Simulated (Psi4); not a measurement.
# wB97X/6-311+G(d,p) run of C2H4O2 (methyl formate)

Aim: the vertical electron affinity of C2H4O2 (methyl formate) at wB97X/6-311+G**, from 2 runs. 

The calculation is run with Psi4 1.11.

1 further run of the same task is left out (set aside as unsound or not needed).

**1. The system as given**

The species is C2H4O2 (8 atoms), meant as a singlet with charge 0. As SMILES, `COC=O`. The shape is that of a PBE0-D4/def2-TZVP optimisation. This is one conformer, not always the lowest.

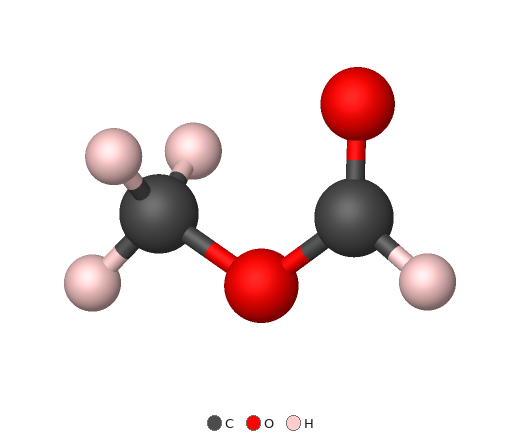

The structure, seen from a chosen angle (carbon dark grey, oxygen red, hydrogen pink).

**2. The energy at wB97X/6-311+G(d,p)**

input.inp

```
memory 1600 mb

molecule mol {
  0 1
  C
  O 1 1.427496
  C 2 1.329882 1 115.2494
  O 3 1.195913 2 125.77421 1 0.00437
  H 1 1.090702 2 110.46818 3 60.26347
  H 1 1.087137 5 110.57563 2 -116.84182
  H 1 1.090653 6 110.57623 5 120.68359
  H 3 1.099664 4 124.98436 2 -179.99421
  symmetry c1
}

set basis 6-311+G**
set puream true
set e_convergence 1e-09
set d_convergence 1e-08
set scf_type pk
set dft_radial_points 99
set dft_spherical_points 590

result, w = energy('wb97x', return_wfn=True)
print_variables()
```

Launch:

```
psi4 input.inp input.out -n 1
```

input.out:

```text
[...]
  Running in c1 symmetry.
[...]
  Nuclear repulsion =  122.958864846963380
[...]
  Multiplicity = 1
[...]
  Nalpha       = 16
  Nbeta        = 16
[...]
    Number of basis functions: 112
[...]
   @RKS iter   1:  -228.91064942376138   -5.65747e-01   5.84970e-03 ADIIS/DIIS
[...]
   @RKS iter  12:  -229.07407781116174   -6.33804e-12   3.74983e-09 DIIS
[...]
    Orbital Energies [Eh]
    ---------------------
    Doubly Occupied:
       1A    -19.255159     2A    -19.195720     3A    -10.393841
       4A    -10.318645     5A     -1.257183     6A     -1.165741
       7A     -0.877693     8A     -0.724090     9A     -0.661916
      10A     -0.613744    11A     -0.599483    12A     -0.542262
      13A     -0.517257    14A     -0.479307    15A     -0.424880
      16A     -0.401957
[...]
  @RKS Final Energy:  -229.07407781116174
   => Energetics <=
    Nuclear Repulsion Energy =            122.9588648469633796
    One-Electron Energy =                -555.3702096742913454
    Two-Electron Energy =                 224.1113779794347352
    DFT Exchange-Correlation Energy =     -20.7741109632684910
    Empirical Dispersion Energy =           0.0000000000000000
    VV10 Nonlocal Energy =                  0.0000000000000000
    Total Energy =                       -229.0740778111617431
[...]
 Multipole Moments:
 ------------------------------------------------------------------------------------
     Multipole            Electronic (a.u.)      Nuclear  (a.u.)        Total (a.u.)
 ------------------------------------------------------------------------------------
 L = 1.  Multiply by 2.5417464519 to convert [e a0] to [Debye]
 Dipole X            :          0.0000146           -0.0000613           -0.0000467
 Dipole Y            :         -1.4776656            2.2236811            0.7460155
 Dipole Z            :          2.4104836           -2.5600445           -0.1495609
 Magnitude           :                                                    0.7608598
[...]
```

It took 27 s on 1 thread of Intel Xeon Platinum 8488C (Sapphire Rapids), shared host; peak memory 0.8 GiB.

**3. The doublet anion**

calc.dat

```
memory 1.6 GB

molecule m {
  -1 2
  C      0.012500     1.014000    -0.113700
  O      0.065700    -0.091700     0.787600
  C      0.016500    -1.291800     0.216700
  O     -0.066200    -1.504700    -0.957200
  H     -0.916500     0.996100    -0.684900
  H      0.062500     1.905400     0.506600
  H      0.853900     0.981700    -0.806900
  H      0.064000    -2.066100     0.996100
  symmetry c1
}

set {
  reference uks
  puream true
  e_convergence 1e-09
  d_convergence 1e-08
  scf_type pk
  dft_radial_points 99
  dft_spherical_points 590
  maxiter 200
}

e, wfn = energy("wb97x/6-311+G**", return_wfn=True)
oeprop(wfn, "LOWDIN_CHARGES", "MAYER_INDICES", "MULLIKEN_CHARGES", title="WB97X")
print_variables()
```

Launch:

```
psi4 -i calc.dat -o calc.out -n 1
```

calc.out (excerpt; [...] marks lines left out):

```text
[...]
  Running in c1 symmetry.
[...]
  Nuclear repulsion =  122.958865102773274
[...]
  Multiplicity = 2
[...]
  Nalpha       = 17
  Nbeta        = 16
[...]
    Number of basis functions: 112
[...]
   @UKS iter   1:  -228.68302808971654   -3.38125e-01   7.41740e-03 DIIS/ADIIS
[...]
   @UKS iter  24:  -228.99847866689765   -1.96110e-12   5.68791e-09 DIIS
[...]
   @S^2 Observed:                7.524977788E-01
[...]
  @UKS Final Energy:  -228.99847866689765
   => Energetics <=
    Nuclear Repulsion Energy =            122.9588651027732737
    One-Electron Energy =                -562.1428208550316867
    Two-Electron Energy =                 231.0459600115963497
    DFT Exchange-Correlation Energy =     -20.8604829262356226
    Empirical Dispersion Energy =           0.0000000000000000
    VV10 Nonlocal Energy =                  0.0000000000000000
    Total Energy =                       -228.9984786668976540
[...]
 Multipole Moments:
 ------------------------------------------------------------------------------------
     Multipole            Electronic (a.u.)      Nuclear  (a.u.)        Total (a.u.)
 ------------------------------------------------------------------------------------
 L = 1.  Multiply by 2.5417464519 to convert [e a0] to [Debye]
 Dipole X            :         -0.0201599            0.0345717            0.0144118
 Dipole Y            :         -1.6108762            3.3892693            1.7783930
 Dipole Z            :         -0.0968684            0.1012125            0.0043440
 Magnitude           :                                                    1.7784567
[...]
  Mulliken Charges: (a.u.)
   Center  Symbol    Alpha    Beta     Spin     Total
       1     C     3.23774  3.11819  0.11955 -0.35593
       2     O     3.90612  4.07160 -0.16549  0.02228
       3     C     3.92189  2.82701  1.09488 -0.74890
       4     O     4.18090  4.17301  0.00789 -0.35391
       5     H     0.42883  0.43793 -0.00910  0.13324
       6     H     0.45009  0.45277 -0.00268  0.09713
       7     H     0.42882  0.43792 -0.00910  0.13326
       8     H     0.44561  0.48156 -0.03595  0.07284
   Total alpha = 17.00000, Total beta = 16.00000, Total charge = -1.00000
[...]
```

Wall time 67 s (1 thread of Intel Xeon Platinum 8488C (Sapphire Rapids), shared host); peak memory 0.8 GiB.

**4. What came out**

At wB97X/6-311+G**:

| quantity | value |
| --- | --- |
| singlet C2H4O2: total energy | -229.07408 Eh |
| singlet C2H4O2: dipole moment | 1.93 D |
| singlet C2H4O2: HOMO energy | -10.94 eV |
| singlet C2H4O2: LUMO energy | 2.07 eV |
| singlet C2H4O2: HOMO–LUMO gap | 13.01 eV |
| doublet anion: total energy | -228.99848 Eh |
| doublet anion: HOMO energy (highest over α and β) | 2.01 eV |
| doublet anion: LUMO energy (lowest over α and β) | 5.11 eV |
| doublet anion: ⟨S²⟩ | 0.752 |
| vertical electron affinity (to the doublet anion) | -2.057 eV |

What this shows: The anion lies 2.06 eV (198 kJ/mol) above the neutral: the electron isn't bound at this level, and such a value depends on the basis. Mulliken charges (doublet anion) run from -0.75 on C3 to +0.13 on H7; in a basis this large or diffuse they mean little. The HOMO (doublet anion) lies at positive energy, 2.01 eV; only total energies tell whether the electron is bound.
